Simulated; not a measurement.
# Geometry relaxation of GaHOF

- system: GaHOF, multiplicity 2, SMILES [OH][Ga][F]
- method: UKS PBE0-D4/def2-TZVP

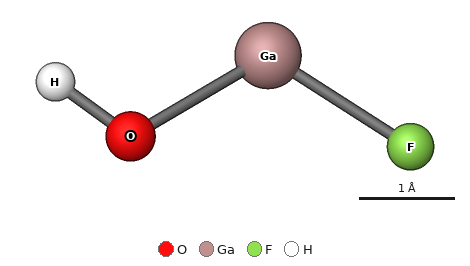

**Figure 1.** The input geometry (ball-and-stick view, seen at a tilt). Sticks mark near contacts. Bond lengths as drawn: F–Ga 1.78 Å, Ga–O 1.82 Å and H–O 0.98 Å.

Input:
```yaml
crystal:
  periodic: [false, false, false]
  atoms:
    - { symbol: O, position_ang: [-0.956969, 0.050001, -0.333852] }
    - { symbol: Ga, position_ang: [0.803119, 0.216313, 0.117959] }
    - { symbol: F, position_ang: [1.472501, -1.156633, 1.033014] }
    - { symbol: H, position_ang: [-1.263051, 0.830119, -0.837421] }
magnetization:
  spin_polarized: true
  initial_magnetization: 1
basis:
  gaussian: { orbitals: def2-TZVP }
hamiltonian:
  xc: pbe0
  dispersion: d4
output:
  forces: true
relax:
  f_tol: 0.003
  max_steps: 120
```

Machine: 1 thread of Arm Neoverse V2, 112 GiB of memory available, shared host.

Launch command:
```bash
dft run input.yaml --threads 1 --pin off --max-ram 2560MiB --backend cpu --events-out ev --progress --plain --runs-dir out
```

Output:
```
The last accepted step is kept in [file] (removed where the run ends without a failure and the disk answers)
Engine: dft, aarch64-unknown-linux-gnu
Functional definition: PBE0
  parameter a = 0.25
  parameter kappa = 0.804
  parameter beta = 0.06672455060314922
  exchange = (1 - a)*pbe_x(kappa = kappa, mu = beta*pi^2/3) + a*exact_x
  correlation = pbe_c(beta = beta)
764 factors; their error is unknown
mean field evaluation 1: about -57141.1625 eV, gradient 5.0e1 eV
mean field evaluation 2: about -57091.4057 eV, gradient 1.2e2 eV
mean field evaluation 4: about -57148.9566 eV, gradient 1.3e1 eV
mean field evaluation 8: about -57149.6534 eV, gradient 1.4e-1 eV
mean field evaluation 16: about -57149.6535 eV, gradient 7.4e-5 eV
mean field -57149.65350954 eV, -2100.2110290493 hartree, gradient 7.4e-5 eV, S^2 0.753822; 0 other end points of the search recorded, 0 dependent functions left out
the calculation of the forces begins
reference -57149.65353399 eV, -2100.2110299476 hartree; 25, 24 occupied and 91, 92 virtual orbitals, 764 factors
relax step   1: F+E_penalty+E_count = -57149.69426450 eV  Δ(F+E_penalty+E_count) = +0.000e0 eV  max|allowed force component| = 7.002e-1 eV/Å  Δτ_max = 0.0000 Å  (29 SCF iters, accepted)
these checks for a lower state are left out or cut short: starts, cluster_reference, orbital_swaps, neighbouring_geometries, increment
764 factors; their error is unknown
mean field -57149.66890710 eV, -2100.2115948991 hartree, gradient 2.7e-5 eV, S^2 0.753616; 0 other end points of the search recorded, 0 dependent functions left out
the calculation of the forces begins
reference -57149.66893155 eV, -2100.2115957975 hartree; 25, 24 occupied and 91, 92 virtual orbitals, 764 factors
relax step   2: F+E_penalty+E_count = -57149.70971478 eV  Δ(F+E_penalty+E_count) = -1.545e-2 eV  max|allowed force component| = 2.667e-1 eV/Å  Δτ_max = 0.0128 Å  (35 SCF iters, accepted)
these checks for a lower state are left out or cut short: starts, cluster_reference, orbital_swaps, neighbouring_geometries, increment
764 factors; their error is unknown
mean field -57149.67377085 eV, -2100.2117736386 hartree, gradient 2.7e-5 eV, S^2 0.753410; 0 other end points of the search recorded, 0 dependent functions left out
the calculation of the forces begins
reference -57149.67379532 eV, -2100.2117745378 hartree; 25, 24 occupied and 91, 92 virtual orbitals, 764 factors
relax step   3: F+E_penalty+E_count = -57149.71466330 eV  Δ(F+E_penalty+E_count) = -4.949e-3 eV  max|allowed force component| = 4.596e-2 eV/Å  Δτ_max = 0.0134 Å  (35 SCF iters, accepted)
these checks for a lower state are left out or cut short: starts, cluster_reference, orbital_swaps, neighbouring_geometries, increment
764 factors; their error is unknown
mean field evaluation 32: about -57149.4705 eV, gradient 3.4e-4 eV
mean field -57149.67408510 eV, -2100.2117851869 hartree, gradient 1.1e-5 eV, S^2 0.753411; 0 other end points of the search recorded, 0 dependent functions left out
the calculation of the forces begins
reference -57149.67410956 eV, -2100.2117860859 hartree; 25, 24 occupied and 91, 92 virtual orbitals, 764 factors
relax step   4: F+E_penalty+E_count = -57149.71498789 eV  Δ(F+E_penalty+E_count) = -3.246e-4 eV  max|allowed force component| = 3.001e-2 eV/Å  Δτ_max = 0.0049 Å  (34 SCF iters, accepted)
these checks for a lower state are left out or cut short: starts, cluster_reference, orbital_swaps, neighbouring_geometries, increment
764 factors; their error is unknown
mean field -57149.67424879 eV, -2100.2117912024 hartree, gradient 1.1e-5 eV, S^2 0.753409; 0 other end points of the search recorded, 0 dependent functions left out
the calculation of the forces begins
reference -57149.67427323 eV, -2100.2117921007 hartree; 25, 24 occupied and 91, 92 virtual orbitals, 764 factors
relax step   5: F+E_penalty+E_count = -57149.71517343 eV  Δ(F+E_penalty+E_count) = -1.855e-4 eV  max|allowed force component| = 6.100e-3 eV/Å  Δτ_max = 0.0069 Å  (35 SCF iters, accepted)
these checks for a lower state are left out or cut short: starts, cluster_reference, orbital_swaps, neighbouring_geometries, increment
764 factors; their error is unknown
mean field -57149.67425077 eV, -2100.2117912753 hartree, gradient 5.0e-5 eV, S^2 0.753410; 0 other end points of the search recorded, 0 dependent functions left out
the calculation of the forces begins
reference -57149.67427521 eV, -2100.2117921736 hartree; 25, 24 occupied and 91, 92 virtual orbitals, 764 factors
relax step   6: F+E_penalty+E_count = -57149.71517423 eV  Δ(F+E_penalty+E_count) = -8.007e-7 eV  max|allowed force component| = 1.464e-3 eV/Å  Δτ_max = 0.0002 Å  (23 SCF iters, accepted)
764 factors; their error is unknown
mean field evaluation 64: about -57149.6743 eV, gradient 1.0e-3 eV
```

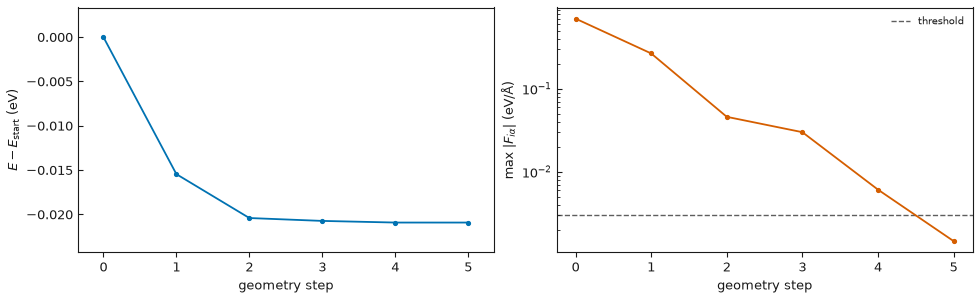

**Figure 2.** Progress of the relaxation, step by step (the first geometry is step 0 here and step 1 in the log).

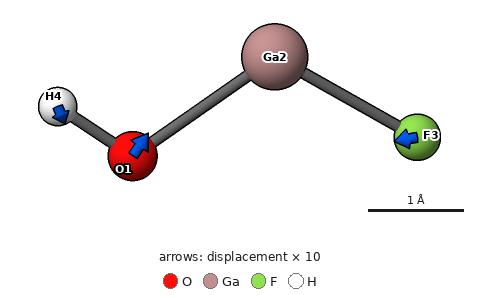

**Figure 3.** The starting structure with the displacements as blue arrows, magnified 10 times (ball-and-stick view, seen at a tilt). The two geometries are laid on each other by the best rigid fit. The energy falls by 0.021 eV in 5 geometry steps. Largest force component: 0.7 eV/Å at the start, 0.0015 eV/Å at the end. O1 moves most after the best rigid fit: 0.031 Å. Largest moves by element: O 0.031 Å, F 0.026 Å, H 0.021 Å, Ga 0.002 Å. Distances before and after: O1–Ga2 1.825 → 1.795 Å, Ga2–F3 1.781 → 1.759 Å, O1–H4 0.978 → 0.961 Å. Among the angles that change: Ga2–O1–H4 110.9° → 113.8°. (Atoms are counted from 1 in the order of the input.)

```
mean field -57149.67425077 eV, -2100.2117912753 hartree, gradient 5.0e-5 eV, S^2 0.753410; 1 other end points of the search recorded, 0 dependent functions left out
the calculation of the forces begins
reference -57149.67427521 eV, -2100.2117921736 hartree; 25, 24 occupied and 91, 92 virtual orbitals, 764 factors
Total energy: -57149.71519868 eV, -2100.2132960832 hartree
Atom 0 at    -0.928536     0.061247    -0.333304 Å, force     0.001177    -0.001464     0.001080 eV/Å
Atom 1 at     0.802444     0.214266     0.117421 Å, force    -0.000623     0.000183    -0.000309 eV/Å
Atom 2 at     1.450125    -1.148023     1.023024 Å, force    -0.000075    -0.000091     0.000047 eV/Å
Atom 3 at    -1.268433     0.812310    -0.827441 Å, force    -0.000479     0.001372    -0.000818 eV/Å
Dipole moment:    -0.019923     0.624064    -0.330118 e Å
```

Trajectory as extended XYZ (Å, eV, eV/Å), 6 frames, from step=1 to step=6:
```
4
Properties=species:S:1:pos:R:3:forces:R:3 step=1 energy=-57149.69426
O    -0.9570    0.0500   -0.3339    0.3205   0.7002  -0.2715
Ga    0.8031    0.2163    0.1180   -0.3320  -0.4543   0.1326
F     1.4725   -1.1566    1.0330   -0.1804   0.3789  -0.2501
H    -1.2631    0.8301   -0.8374    0.1919  -0.6248   0.3890
4
Properties=species:S:1:pos:R:3:forces:R:3 step=2 energy=-57149.70971
O    -0.9482    0.0527   -0.3351    0.2667   0.2429  -0.0442
Ga    0.7988    0.2143    0.1161   -0.1820  -0.2539   0.0762
F     1.4629   -1.1499    1.0280   -0.0956   0.1988  -0.1326
H    -1.2578    0.8228   -0.8294    0.0109  -0.1878   0.1006
4
Properties=species:S:1:pos:R:3:forces:R:3 step=3 energy=-57149.71466
O    -0.9361    0.0571   -0.3313    0.0244   0.0274  -0.0089
Ga    0.7956    0.2124    0.1176    0.0150   0.0025   0.0023
F     1.4535   -1.1449    1.0212    0.0065  -0.0200   0.0135
H    -1.2573    0.8152   -0.8277   -0.0460  -0.0098  -0.0069
4
Properties=species:S:1:pos:R:3:forces:R:3 step=4 energy=-57149.71499
O    -0.9331    0.0584   -0.3334    0.0228   0.0074   0.0032
Ga    0.7983    0.2124    0.1171    0.0031   0.0065  -0.0024
F     1.4525   -1.1458    1.0227    0.0041  -0.0158   0.0094
H    -1.2621    0.8148   -0.8267   -0.0300   0.0020  -0.0103
4
Properties=species:S:1:pos:R:3:forces:R:3 step=5 energy=-57149.71517
O    -0.9284    0.0612   -0.3331   -0.0047   0.0061  -0.0047
Ga    0.8025    0.2145    0.1174    0.0023  -0.0018   0.0016
F     1.4499   -1.1481    1.0229   -0.0002   0.0016  -0.0008
H    -1.2685    0.8122   -0.8275    0.0026  -0.0059   0.0040
4
Properties=species:S:1:pos:R:3:forces:R:3 step=6 energy=-57149.71517
O    -0.9285    0.0612   -0.3333    0.0012  -0.0015   0.0011
Ga    0.8024    0.2143    0.1174   -0.0006   0.0002  -0.0003
F     1.4501   -1.1480    1.0230   -0.0001  -0.0001   0.0000
H    -1.2684    0.8123   -0.8274   -0.0005   0.0014  -0.0008
```

Results in brief:

```csv
quantity,value
outcome,converged
total energy,−57149.7152 eV
mean-field energy,−57149.6743 eV
⟨S²⟩,0.753
largest force (length of the vector) at the end,0.002 eV/Å
wall time,35 s
peak memory,0.24 GiB
```
